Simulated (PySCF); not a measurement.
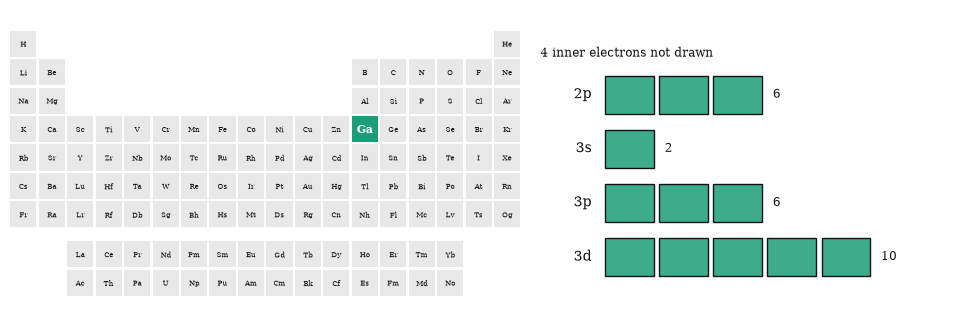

**Figure 1.** Left, the place of gallium in the periodic table; right, the outer shells of the nominal configuration: a box for each of the 2l + 1 orbitals, shaded by the share of the shell that is filled, with the electron count at the right.

**Run report: Ga³⁺, atomic calculation**

System: Ga³⁺, configuration 1s2 2s2 2p6 3s2 3p6 3d10, multiplicity 1.
Method: unrestricted LDA, aug-cc-pVDZ-PP with ECP10, scalar-relativistic core potential (PySCF).

Log (extracts):
```
damping factor = 0
level_shift factor = 0.1
DIIS = <class 'pyscf.scf.diis.CDIIS'>
diis_start_cycle = 1
diis_space = 10
diis_damp = 0
SCF conv_tol = 1e-09
SCF conv_tol_grad = None
number electrons alpha = 9  beta = 9
irrep_nelec {'Ag': (3, 3), 'B1g': (1, 1), 'B2g': (1, 1), 'B3g': (1, 1), 'B1u': (1, 1), 'B2u': (1, 1), 'B3u': (1, 1)}
XC functionals = LDA,VWN
    P. A. M. Dirac.,  Math. Proc. Cambridge Philos. Soc. 26, 376 (1930)
    F. Bloch.,  Z. Phys. 57, 545 (1929)
    S. H. Vosko, L. Wilk, and M. Nusair.,  Can. J. Phys. 58, 1200 (1980)
alpha HOMO (Ag) = -1.60994858687664  LUMO (Ag) = -1.18166047909157
  HOMO = -1.60994858688  LUMO = -1.18166047909  gap/eV = 11.65431
cycle= 1 E= -256.809952667715  delta_E= -0.838  |g|= 0.363  |ddm|=    2
alpha HOMO (Ag) = -2.08827755587269  LUMO (Ag) = -1.27639175021544
  HOMO = -2.08827755587  LUMO = -1.27639175022  gap/eV = 22.09254
cycle= 2 E= -256.848313364903  delta_E= -0.0384  |g|= 0.105  |ddm|= 0.382
alpha HOMO (Ag) = -1.9520209165175  LUMO (Ag) = -1.24016774224641
  HOMO = -1.95202091652  LUMO = -1.24016774225  gap/eV = 19.37051
cycle= 3 E= -256.851829728181  delta_E= -0.00352  |g|= 0.00704  |ddm|= 0.0857
alpha HOMO (Ag) = -1.94941802167609  LUMO (Ag) = -1.239513407895
  HOMO = -1.94941802168  LUMO = -1.23951340789  gap/eV = 19.31749
cycle= 4 E= -256.851850127605  delta_E= -2.04e-05  |g|= 0.000561  |ddm|= 0.0055
alpha HOMO (Ag) = -1.94922573190836  LUMO (Ag) = -1.23951722644456
  HOMO = -1.94922573191  LUMO = -1.23951722644  gap/eV = 19.31215
cycle= 5 E= -256.851850274565  delta_E= -1.47e-07  |g|= 4.02e-05  |ddm|= 0.000445
alpha HOMO (Ag) = -1.9492187535238  LUMO (Ag) = -1.23951744719555
  HOMO = -1.94921875352  LUMO = -1.2395174472  gap/eV = 19.31196
cycle= 6 E= -256.851850275355  delta_E= -7.9e-10  |g|= 2.78e-06  |ddm|= 3.19e-05
converged SCF energy = -256.851850275355  <S^2> = -3.5527137e-15  2S+1 = 1
```

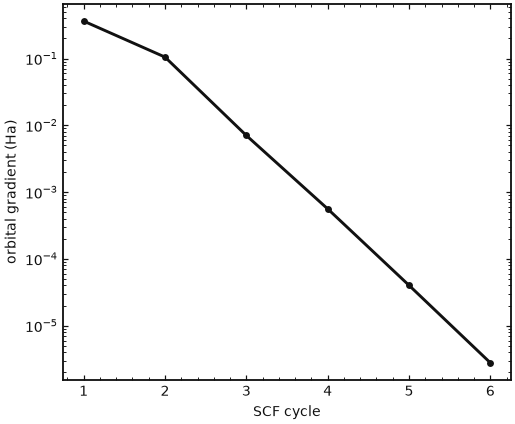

**Figure 2.** Convergence: orbital gradient against the SCF cycle. The residual falls at every step. It goes from 0.36 to 2.8×10⁻⁶ in 6 steps.

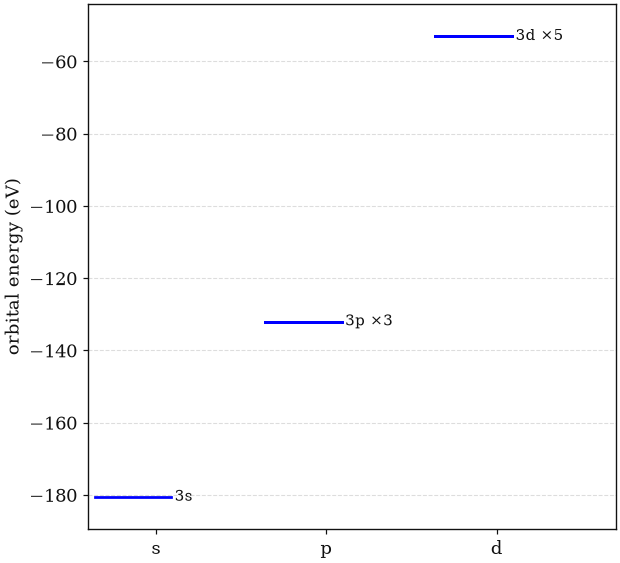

**Figure 3.** Orbital energies of the mean field, from the top down to −180.6 eV, by angular momentum; ×n counts the orbitals under one label. The highest filled orbital is 3d at −53.0 eV, the lowest empty one s at −33.7 eV.

Input:
```python
from pyscf import gto, scf, dft, mp, cc
import basis_set_exchange as bse
txt = bse.get_basis("aug-cc-pVDZ-PP", elements=["Ga"], fmt="nwchem", header=False)
cut = txt.index("\nECP")
mol = gto.M(atom="Ga 0 0 0", charge=3, spin=0, symmetry="D2h",
            basis=gto.basis.parse(txt[:cut]),
            ecp={"Ga": gto.basis.parse_ecp(txt[cut:])})
mf = dft.UKS(mol, xc="LDA,VWN")
mf.irrep_nelec = {'Ag': (3, 3), 'B1g': (1, 1), 'B2g': (1, 1), 'B3g': (1, 1), 'B1u': (1, 1), 'B2u': (1, 1), 'B3u': (1, 1)}
mf.kernel()
```

The script is an equivalent of what the driver set up; the driver computed the properties (radii, ⟨L²⟩, response) afterwards. It also set what the script leaves out: max_cycle = 50, level_shift = 0.1, guess = 1e. It held the occupations shell by shell, which the script's counts by irreducible representation don't always enforce.

The run was one of a batch that the task file lists, launched with:
```bash
OMP_NUM_THREADS=1 python <driver script> TASK.json OUT
```

Key numbers:

```tsv
quantity	value
outcome	converged
total energy (valence electrons, under a core potential)	−256.851850 hartree
SCF iterations	6
hardware	1 thread of AMD EPYC, 54 GiB of memory available, shared host
```

Remarks:

To bear in mind: level shift left on, which raises the virtual orbital energies.

Run time: the PySCF run behind this needed 0.11 s on one thread of AMD EPYC 9R14. The machine was shared, so the time is rough. Work shared with other runs, such as the integrals, isn't counted.
